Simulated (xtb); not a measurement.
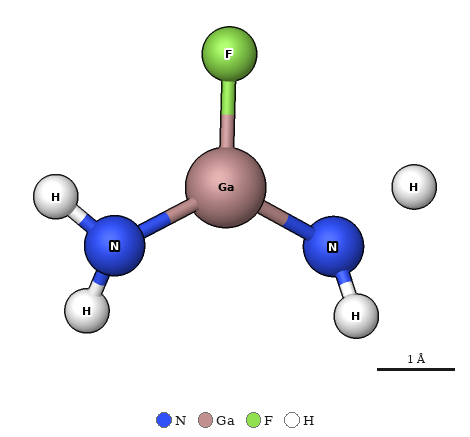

Figure 1. The input geometry (ball-and-stick view, seen at a tilt). Sticks mark near contacts.

Energy and gradient calculation of GaN$_{2}$H$_{4}$F

- system: GaN$_{2}$H$_{4}$F
- method: GFN2-xTB (xtb 6.7.1)

A bond length was changed on purpose from its optimised value.

**Input file (coord)**
```
$coord angs
    -0.6153360     1.8465910    -0.2885120  N
    -0.2732060     0.0414810    -0.1957820  Ga
     0.7613840    -0.9179790     0.9828780  N
    -1.0588460    -0.9199990    -1.4328020  F
    -1.4376960     2.0819610    -0.8374120  H
    -0.6535860     2.3541110     0.5890280  H
     1.5779040    -0.4518290     1.3632980  H
     1.1200400    -2.1095300     0.5379800  H
$end
```

Machine: 1 thread of Arm Neoverse N1, 98 GiB of memory available, shared host.

Run as:
```bash
xtb -c 0 --grad --gfn 2 -- coord | tee xtb.out
```

**Log**
```
* xtb version 6.7.1
   ID    Z sym.   atoms
    1    7 N      1, 3
    2   31 Ga     2
    3    9 F      4
    4    1 H      5-8

           -------------------------------------------------
          |                Calculation Setup                |
           -------------------------------------------------

          program call               : xtb -c 0 --grad --gfn 2 -- coord
          coordinate file            : coord
          omp threads                :                     1

           -------------------------------------------------
          |                 G F N 2 - x T B                 |
           -------------------------------------------------

      * Hamiltonian:
        H0-scaling (s, p, d)           1.850000    2.230000    2.230000
        zeta-weighting                 0.500000
      * Dispersion:
        s8                             2.700000
        a1                             0.520000
        a2                             5.000000
        s9                             5.000000
      * Repulsion:
        kExp                           1.500000    1.000000
        rExp                           1.000000
      * Coulomb:
        alpha                          2.000000
        third order                    shell-resolved
        anisotropic                    true
        a3                             3.000000
        a5                             4.000000
        cn-shift                       1.200000
        cn-exp                         4.000000
        max-rad                        5.000000

          ...................................................
          :                      SETUP                      :
          :.................................................:
          :  # basis functions                  26          :
          :  # atomic orbitals                  25          :
          :  # shells                           13          :
          :  # electrons                        24          :
          :  max. iterations                   250          :
          :  Hamiltonian                  GFN2-xTB          :
          :  restarted?                      false          :
          :  GBSA solvation                  false          :
          :  PC potential                    false          :
          :  electronic temp.          300.0000000     K    :
          :  accuracy                    1.0000000          :
          :  -> integral cutoff          0.2500000E+02      :
          :  -> integral neglect         0.1000000E-07      :
          :  -> SCF convergence          0.1000000E-05 Eh   :
          :  -> wf. convergence          0.1000000E-03 e    :
          :  Broyden damping             0.4000000          :
          :  net charge                          0          :
          :  unpaired electrons                  0          :
          ...................................................

 iter      E             dE          RMSdq      gap      omega  full diag
   1    -13.8553012 -0.138553E+02  0.135E+01    3.17       0.0  T
   2    -13.9056655 -0.503643E-01  0.802E+00    4.11       1.0  T
   3    -13.9114451 -0.577959E-02  0.449E+00    3.52       1.0  T
   4    -13.9155338 -0.408868E-02  0.100E+00    3.68       1.0  T
   5    -13.9156189 -0.851487E-04  0.715E-01    3.67       1.0  T
   6    -13.9156635 -0.445382E-04  0.339E-01    3.69       1.0  T
   7    -13.9157057 -0.422175E-04  0.163E-02    3.72       2.2  T
   8    -13.9157058 -0.114036E-06  0.641E-03    3.71       5.5  T
   9    -13.9157058 -0.318136E-07  0.166E-03    3.71      21.3  T
  10    -13.9157058 -0.730651E-10  0.832E-04    3.71      42.5  T
  11    -13.9157058 -0.150761E-09  0.480E-04    3.71      73.6  T

   *** convergence criteria satisfied after 11 iterations ***

         #    Occupation            Energy/Eh            Energy/eV
      -------------------------------------------------------------
         1        2.0000           -0.7772101             -21.1490
       ...           ...                  ...                  ...
         6        2.0000           -0.5103209             -13.8865
         7        2.0000           -0.4740938             -12.9008
         8        2.0000           -0.4697881             -12.7836
         9        2.0000           -0.4665203             -12.6947
        10        2.0000           -0.4649390             -12.6516
        11        2.0000           -0.4187362             -11.3944
        12        2.0000           -0.4106793             -11.1752 (HOMO)
        13                         -0.2741609              -7.4603 (LUMO)
        14                         -0.1787014              -4.8627
        15                         -0.1018958              -2.7727
        16                          0.0176281               0.4797
        17                          0.0196996               0.5361
       ...                                ...                  ...
        25                          1.1576695              31.5018
      -------------------------------------------------------------
                  HL-Gap            0.1365184 Eh            3.7149 eV
             Fermi-level           -0.3424201 Eh           -9.3177 eV

 SCC (total)                   0 d,  0 h,  0 min,  0.005 sec
 SCC setup                      ...        0 min,  0.000 sec (  1.578%)
 Dispersion                     ...        0 min,  0.000 sec (  0.680%)
 classical contributions        ...        0 min,  0.000 sec (  0.135%)
 integral evaluation            ...        0 min,  0.001 sec ( 12.752%)
 iterations                     ...        0 min,  0.003 sec ( 57.396%)
 molecular gradient             ...        0 min,  0.001 sec ( 24.835%)
 printout                       ...        0 min,  0.000 sec (  2.390%)

         :::::::::::::::::::::::::::::::::::::::::::::::::::::
         ::                     SUMMARY                     ::
         :::::::::::::::::::::::::::::::::::::::::::::::::::::
         :: total energy             -13.844337241376 Eh    ::
         :: gradient norm              0.111795672148 Eh/a0 ::
         :: HOMO-LUMO gap              3.714854956804 eV    ::
         ::.................................................::
         :: SCC energy               -13.915703699409 Eh    ::
         :: -> isotropic ES            0.053124177030 Eh    ::
         :: -> anisotropic ES         -0.000508539008 Eh    ::
         :: -> anisotropic XC          0.005275044603 Eh    ::
         :: -> dispersion             -0.003117904802 Eh    ::
         :: repulsion energy           0.071366458033 Eh    ::
         :: add. restraining           0.000000000000 Eh    ::
         :: total charge               0.000000000000 e     ::
         :::::::::::::::::::::::::::::::::::::::::::::::::::::

           -------------------------------------------------
          |                Property Printout                |
           -------------------------------------------------

    * Orbital Energies and Occupations

         #    Occupation            Energy/Eh            Energy/eV
      -------------------------------------------------------------
         1        2.0000           -0.7772101             -21.1490
         2        2.0000           -0.6214072             -16.9094
         3        2.0000           -0.6027901             -16.4028
         4        2.0000           -0.5592173             -15.2171
         5        2.0000           -0.5277853             -14.3618
         6        2.0000           -0.5103209             -13.8865
         7        2.0000           -0.4740938             -12.9008
         8        2.0000           -0.4697881             -12.7836
         9        2.0000           -0.4665203             -12.6947
        10        2.0000           -0.4649390             -12.6516
        11        2.0000           -0.4187362             -11.3944
        12        2.0000           -0.4106793             -11.1752 (HOMO)
        13                         -0.2741609              -7.4603 (LUMO)
        14                         -0.1787014              -4.8627
        15                         -0.1018958              -2.7727
        16                          0.0176281               0.4797
        17                          0.0196996               0.5361
        18                          0.0548964               1.4938
        19                          0.0861270               2.3436
        20                          0.1248758               3.3980
        21                          0.1508872               4.1058
        22                          0.2130216               5.7966
        23                          0.4148092              11.2875
       ...                                ...                  ...
        25                          1.1576695              31.5018
      -------------------------------------------------------------
                  HL-Gap            0.1365184 Eh            3.7149 eV
             Fermi-level           -0.3424201 Eh           -9.3177 eV

     #   Z          covCN         q      C6AA      α(0)
     1   7          2.527    -0.322    28.313     7.902
     2  31          2.311     0.088   216.525    32.999
     3   7          2.232    -0.280    27.658     7.806
     4   9          0.693    -0.261    11.902     4.073
     5   1          0.862     0.207     1.071     1.621
     6   1          0.861     0.189     1.165     1.691
     7   1          0.861     0.192     1.148     1.678
     8   1          0.565     0.188     1.506     2.034

 Mol. C6AA /au·bohr⁶  :       1054.399086
 Mol. C8AA /au·bohr⁸  :      53405.976934
 Mol. α(0) /au        :         59.803913

Wiberg/Mayer (AO) data.
largest (>0.10) Wiberg bond orders for each atom

 ---------------------------------------------------------------------------
     #   Z sym  total        # sym  WBO       # sym  WBO       # sym  WBO
 ---------------------------------------------------------------------------
     1   7      3.260 --     2      1.182     6      0.915     5      0.904
                             3      0.172
     2  31      3.731 --     3      1.213     1      1.182     4      1.121
     3   7      3.260 --     2      1.213     7      0.915     8      0.879
                             1      0.172
     4   9      1.284 --     2      1.121
     5   1      0.957 --     1      0.904
     6   1      0.964 --     1      0.915
     7   1      0.963 --     3      0.915
     8   1      0.965 --     3      0.879
 ---------------------------------------------------------------------------

Topologies differ in total number of bonds
Writing topology from bond orders to xtbtopo.mol

molecular dipole:
                 x           y           z       tot (Debye)
 q only:        0.623       0.567       0.898
   full:        0.563       0.665       0.873       3.135
molecular quadrupole (traceless):
                xx          xy          yy          xz          yz          zz
 q only:        0.442      -6.346       3.723       0.236      -1.883      -4.165
  q+dip:        1.647      -8.458       4.012       0.718      -0.796      -5.659
   full:        3.148      -7.369       1.889      -1.328      -0.415      -5.038

           -------------------------------------------------
          | TOTAL ENERGY              -13.844337241376 Eh   |
          | GRADIENT NORM               0.111795672148 Eh/α |
          | HOMO-LUMO GAP               3.714854956804 eV   |
           -------------------------------------------------

------------------------------------------------------------------------
------------------------------------------------------------------------
 total:
 *  cpu-time:     0 d,  0 h,  0 min,  0.015 sec
 * ratio c/w:     0.986 speedup
 SCF:
 *  cpu-time:     0 d,  0 h,  0 min,  0.005 sec
 * ratio c/w:     0.989 speedup
```

**Summary**

| quantity | value |
| --- | --- |
| outcome | converged |
| electrons treated | 24 |
| total energy | −13.844337 hartree |
| dispersion energy | −0.003118 hartree |
| basis functions | 26 |
| largest force | 4.288 eV/Å |
| HOMO | −11.18 eV |
| LUMO | −7.46 eV |
| dipole moment | 3.13 D |
| peak memory | 0.07 GiB |
